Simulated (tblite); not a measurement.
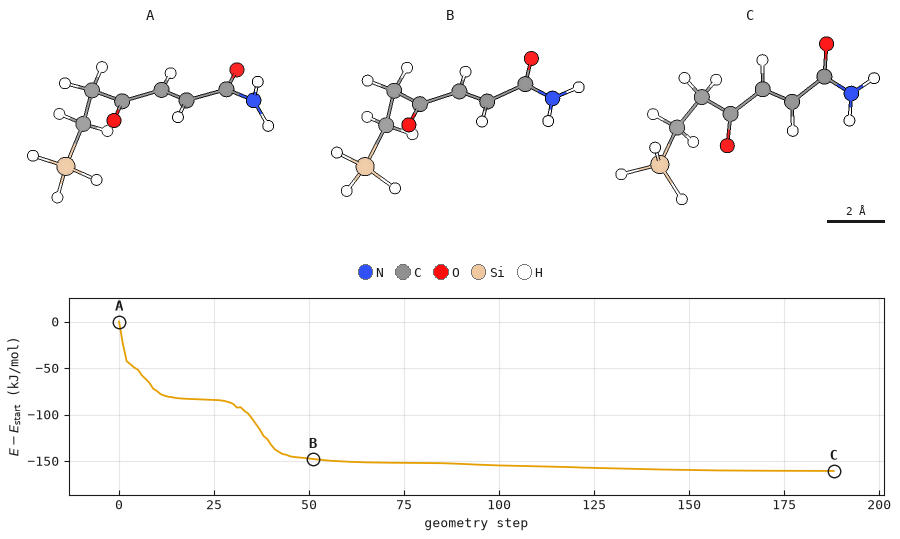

Frames of a relaxation of C₆H₁₁NO₂Si, marked on the history of the run. Style: ball-and-stick. Shown at a tilt.

Method: GFN2-xTB geometry optimisation, gas phase in tblite 0.8.0. 

Describe the path.

The atom that moves furthest after the best rigid fit is an H atom (1.68 Å). By element the largest moves are H 1.68 Å, O 1.45 Å, C 0.70 Å, Si 0.34 Å, N 0.32 Å. Among the contacts that change: O–Si 3.095 → 2.578 Å, C–N 1.434 → 1.355 Å, C–O 1.269 → 1.213 Å, C–Si 1.859 → 1.914 Å. Bond angles that change, for instance: C–Si–H 111.1° → 104.3°, H–Si–H 112.4° → 105.9°, H–Si–H 109.1° → 114.9°. Among other motions, groups turn about C–N by about 90°, C–C by about 60°, C–Si by about 35°. Over 188 geometry steps the energy falls by 160.6 kJ/mol. From step 0 to 51: an H atom moves most (1.23 Å), energy −147.9 kJ/mol. From step 51 to 188: O and H atoms move most (1.35 Å), energy −12.8 kJ/mol.

| step | E − E(0), kJ/mol |
| --- | --- |
| 0 | 0.00 |
| 1 | -23.88 |
| 2 | -42.50 |
| 3 | -45.87 |
| 4 | -49.39 |
| 5 | -51.86 |
| 6 | -57.78 |
| 7 | -61.67 |
| 8 | -65.91 |
| 9 | -72.19 |
| 10 | -74.75 |
| 19 | -83.25 |
| 29 | -86.75 |
| 38 | -122.90 |
| 47 | -146.06 |
| 57 | -150.04 |
| 66 | -151.50 |
| 76 | -151.99 |
| 85 | -152.33 |
| 94 | -153.85 |
| 104 | -155.17 |
| 113 | -155.95 |
| 122 | -157.07 |
| 132 | -158.19 |
| 141 | -158.98 |
| 151 | -159.72 |
| 160 | -160.19 |
| 169 | -160.42 |
| 179 | -160.60 |
| 188 | -160.65 |

The GFN2-xTB geometry optimisation behind this (21 atoms in its input) needed 1.5 s (wall time) on one thread of Arm Neoverse V2, with a peak memory of 0.24 GiB. The host was shared with other jobs.
